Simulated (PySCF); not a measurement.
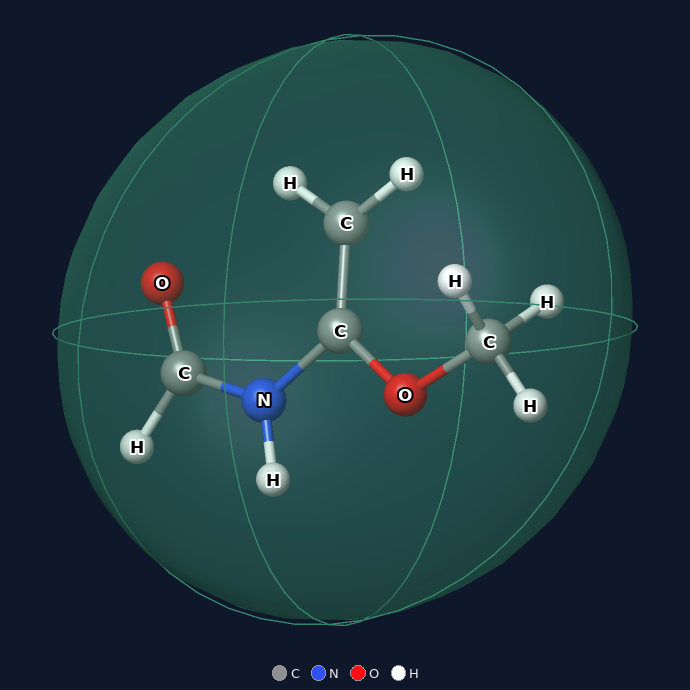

The ellipsoid shows the static dipole polarisability: its half-axes are proportional to the principal values. Computed geometry: GFN2-xTB optimisation. No frequency run is at hand to confirm it as a minimum. Method: CAM-B3LYP/def2-SVPD (PySCF 2.14.0).

How large and how anisotropic is the polarisability?

Answer. Principal values 45.3, 70.6, 81.7 bohr³; mean 65.8 bohr³ (9.76 Å³); anisotropy 32.3 bohr³, so the longest axis is 1.80 times the shortest.

Time and hardware: the TDDFT CAM-B3LYP/def2-SVPD run behind this (14 atoms in its input) took 69 s of wall time on one thread of Arm Neoverse N1, with a peak memory of 0.91 GiB. The host was shared, so the time is rough.
